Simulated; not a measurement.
```xyz
10

Cu    0.0089    1.9285    1.0558
F     1.7356    1.3662    0.6794
F     0.0156    3.4412    2.1151
F    -1.7229    1.3808    0.6817
N    -0.0128   -2.5967   -2.5048
C    -0.0092   -1.9157   -1.5511
C    -0.0047   -1.0732   -0.3671
H    -0.0066   -1.7001    0.5456
H    -0.8975   -0.4118   -0.3266
H     0.8936   -0.4193   -0.3279
```

Geometry: PBE-D4/def2-SVPD.

Method: UKS PBE0-D4/def2-TZVPD.

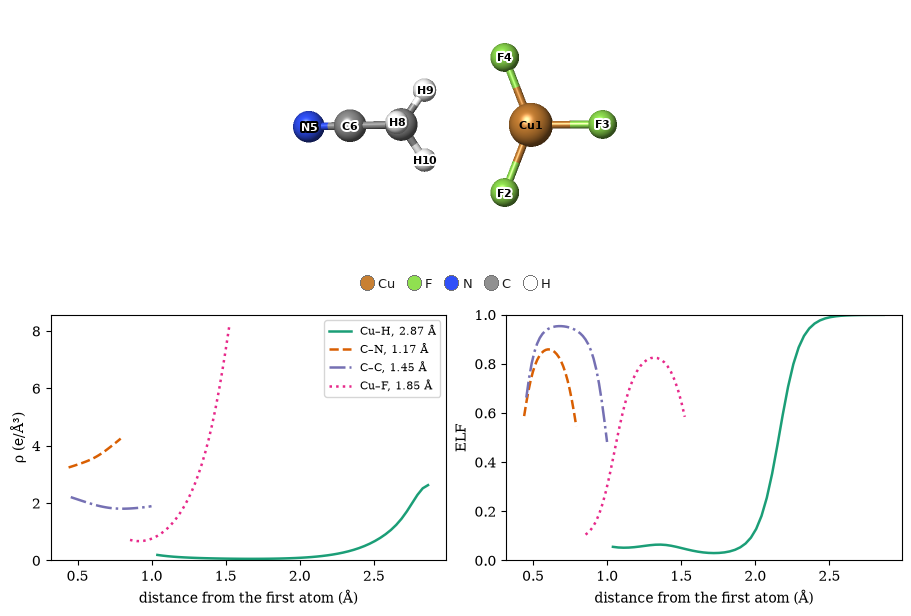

CuF3···C2H3N (charge −1, doublet). Total electron density and ELF along straight lines between neighbouring atoms. The curves leave out the atomic cores. The structure is drawn too.

### Compare the contacts.

Cu1···H10 (2.87 Å): the density falls to about 0.06 e/Å³ on the way; the ELF dips to about 0.05 between them.
C–N (1.17 Å): ρ is about 3.5 e/Å³ halfway; the ELF peaks at about 0.85 between the atoms (a short, multiple covalent bond).
C–C (1.45 Å): ρ is about 1.8 e/Å³ halfway; the ELF peaks at about 0.95 between the atoms (a covalent bond).
Cu–F (1.85 Å): ρ at the midpoint is about 0.68 e/Å³; the ELF peaks at about 0.85 in the valence shell of F, 0.5 Å from its nucleus, and is about 0.15 at the midpoint.

Run time: the PBE0-D4/def2-TZVPD single point behind this (10 atoms in its input) took 51 s of wall time on 4 threads of Arm Neoverse V2. Launch command: `dft run in.yaml --threads 4 --pin off --events-out ev --progress --plain --max-ram 4787MiB`. The host was shared with other jobs. The program was a development build.
